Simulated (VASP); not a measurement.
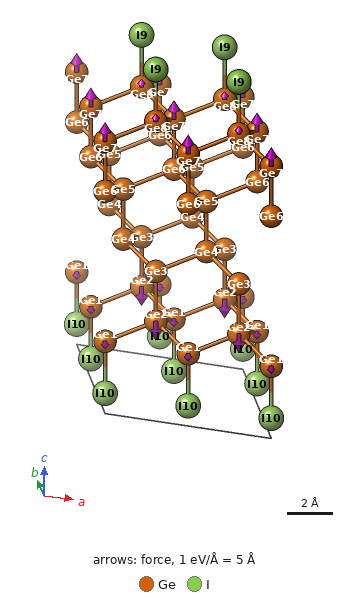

Starting geometry of a slab of composition Ge4I with the computed forces as purple arrows. The picture is a ball-and-stick view of the 2 × 2 repeat of the cell, outlined in the plane, without the vacuum, seen from a free direction.

The run lets the atoms move in a fixed cell.

Method: VASP 6.6.1, Kohn-Sham DFT of a periodic cell, PBE, VASP PAW PBE potentials, recommended.

Input file:
```
SYSTEM = Ge4I
  PREC = Accurate
  ENCUT = 520
  EDIFF = 1E-6
  ISMEAR = 0
  SIGMA = 0.03
  LREAL = .FALSE.
  LASPH = .TRUE.
  NELM = 120
  ALGO = Normal
  ISIF = 2
  LWAVE = .FALSE.
  LCHARG = .FALSE.
  LDIPOL = .TRUE.
  IDIPOL = 3
  DIPOL = 0.5 0.5 0.500
  GGA = PE
  IBRION = 2
  NSW = 90
  EDIFFG = -0.01
  KPAR = 4
```

Command:
```bash
cat potpaw_PBE.64/Ge_d/POTCAR potpaw_PBE.64/I/POTCAR > POTCAR
mpirun -np 4 vasp_std > vasp.out
```

**Is this structure relaxed? If not, where do the atoms go?**

It isn't relaxed: the largest force vector, on Ge atoms, is 0.19 eV/Å. The final displacements follow the starting forces only in part (cosine between the two patterns 0.64). After 14 geometry steps the energy has fallen by 20.3 meV per cell of the calculation. The largest force component goes from 0.19 to 0.0066 eV/Å. The largest moves relative to the layer's centre, 0.086 Å, are those of Ge1 and Ge8. Ge1 goes along the normal (−c). By element the largest moves are Ge 0.086 Å, I 0.083 Å. The cell doesn't change. Some distances before and after: Ge2–Ge3 2.460 → 2.491 Å, Ge3–Ge4 2.459 → 2.471 Å.

Timing: the PBE relaxation behind this (10 atoms in its input) took 18 min of wall time on 4 MPI ranks of Intel Xeon Platinum 8488C (Sapphire Rapids). The host was shared, so the time is rough.
